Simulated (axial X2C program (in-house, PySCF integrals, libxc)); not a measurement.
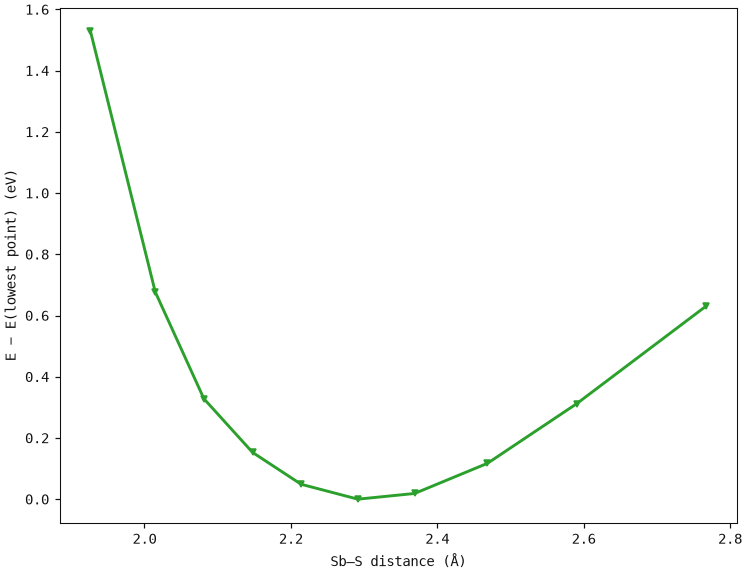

Energy at 10 bond lengths, for one set of occupations held fixed; the line joins the points. The lowest point is at 2.29 Å; the points are too few or too rough near it for spectroscopic constants. The lowest point lies 1.04 eV below Sb + S.

# Relativistic diatomic calculation, with input and output: SbS

System: SbS, single determinant with Ω = 1/2.
Method: HF, two-component X2C with atomic mean-field Coulomb and Gaunt terms, Sb dyall-cv3z, S dyall-av3z (cores contracted) (axial X2C program (in-house, PySCF integrals, libxc)).

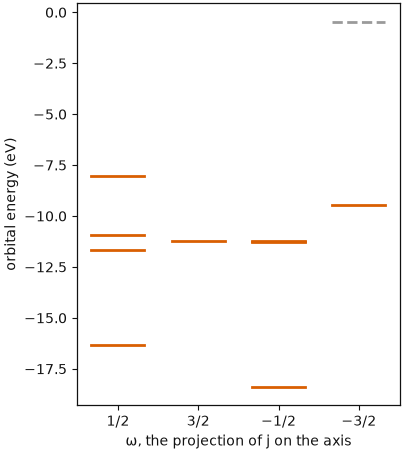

Orbital energies near the frontier at 2.21 Å, filled (solid) and empty (dashed). The highest filled spinor (1/2; 49 % Sb p, 34 % S p) lies at −8.05 eV, the lowest empty one (−3/2; 56 % S p, 24 % Sb p) at −0.45 eV.

Input and output of the run follow.

### Input file
```
{"zs": [51, 16], "q": 0, "bas": ["dyall-cv3z", "dyall-av3z"], "levels": ["PBE0", "HF", "BP86"], "cc": true, "r0": 2.27, "thr": -2.0, "nmax": 110, "npts": 10, "nst": 2, "ntry": 8}
```

The line is the task of a batch: nuclear charges, charge, bases, the levels to run, a first guess of the distance and further settings. This report covers HF with spin-orbit coupling. The log is that of the reference distance 2.214 Å.

The run was one of a batch that the task file lists, launched with:
```bash
python <driver script> task.json out
```

### Log
```
two-component X2C + atomic mean field  HF
basis functions 186  fitting functions 967  grid points 5078
iter        total energy     max residual
   1      -6873.855619470     3.90e-01
   2      -6873.882160977     5.97e-03
   3      -6873.883228167     2.13e-03
   4      -6873.883484687     1.31e-03
   5      -6873.883595851     6.03e-04
   6      -6873.883653761     5.17e-04
   7      -6873.883689563     5.46e-04
   8      -6873.883727160     6.44e-04
   9      -6873.883766878     6.78e-04
  10      -6873.883735590     6.61e-04
  11      -6873.883532647     5.41e-04
  12      -6873.883359744     5.13e-04
  13      -6873.883597925     5.19e-04
  14      -6873.883584538     5.16e-04
  15      -6873.883542684     5.18e-04
  16      -6873.882895987     9.84e-04
  17      -6873.884479647     1.90e-03
  18      -6873.884513057     1.94e-03
  19      -6873.884794449     2.81e-03
  20      -6873.884026710     1.61e-03
  21      -6873.884304038     1.98e-03
  22      -6873.884419358     2.41e-03
  23      -6873.855619470     3.87e-01
  24      -6873.882165530     7.23e-03
  25      -6873.883253645     1.61e-02
  26      -6873.883558960     4.04e-03
  27      -6873.883636503     1.39e-03
  28      -6873.883702113     3.37e-03
  29      -6873.883765537     2.60e-03
  30      -6873.883925345     2.45e-03
  31      -6873.884246837     4.34e-03
  32      -6873.884685446     7.87e-03
  33      -6873.885316090     1.60e-02
  34      -6873.886541366     1.22e-02
  35      -6873.887158787     3.16e-03
  36      -6873.887388203     1.57e-03
  37      -6873.887427202     1.21e-03
  38      -6873.887437456     2.53e-04
  39      -6873.887439165     1.39e-04
  40      -6873.887439827     1.30e-04
  41      -6873.887439926     4.52e-05
  42      -6873.887439949     9.70e-06
  43      -6873.887439951     7.29e-06
  44      -6873.887439952     1.92e-06
converged
one-electron -9831.84806847  Coulomb 2961.22705517  exact exchange -194.46621695  xc functional 0.00000000  nuclear repulsion 195.03550321  atomic mean-field constant -3.83571291
correlated 21  virtual 257  natural virtual 110  E(MP2) -0.737967451  MP2 remainder -0.071703555
iter   CCSD correlation   residual
   1     -0.630486058   1.63e-01
   2     -0.647247968   7.74e-02
   3     -0.652652524   5.05e-02
   4     -0.654616959   3.41e-02
   5     -0.656842568   1.81e-02
   6     -0.657265815   6.44e-03
   7     -0.657352287   2.04e-03
   8     -0.657403827   9.01e-04
   9     -0.657370468   5.01e-04
  10     -0.657385268   2.69e-04
  11     -0.657381025   1.16e-04
  12     -0.657380243   4.06e-05
  13     -0.657380471   1.76e-05
  14     -0.657380201   8.29e-06
  15     -0.657380183   2.68e-06
(T) -0.023642643549333982  T1 0.0715  D1 0.2508  max T2 0.105
```

### The points of the curve

| R (Å) | E (hartree) | dipole (D; origin at the first atom, positive when the second is positive) | highest filled (eV) | lowest empty (eV) |
| --- | --- | --- | --- | --- |
| 1.926 | −6873.833062 | −1.72 | −7.29 | −0.22 |
| 2.015 | −6873.864348 | −2.19 | −7.55 | −0.46 |
| 2.081 | −6873.877176 | −2.55 | −7.74 | −0.64 |
| 2.148 | −6873.883612 | −2.45 | −7.90 | −0.65 |
| 2.214 | −6873.887440 | −2.10 | −8.05 | −0.45 |
| 2.292 | −6873.889228 | −1.99 | −8.21 | −0.29 |
| 2.369 | −6873.888546 | −2.03 | −8.35 | −0.16 |
| 2.469 | −6873.884924 | −2.19 | −8.51 | −0.02 |
| 2.590 | −6873.877771 | −2.44 | −8.66 | 0.12 |
| 2.768 | −6873.866036 | −2.39 | −8.85 | 0.12 |

### Summary

```tsv
quantity	value
outcome	converged
hardware	1 thread of Arm Neoverse V1, 24 GiB of memory available, shared host
wall time	8.2 s
peak memory	1.9 GiB
```

### Remarks

Hartree–Fock lacks correlation, so it usually binds too weakly. To bear in mind: curve is not smooth near the minimum.
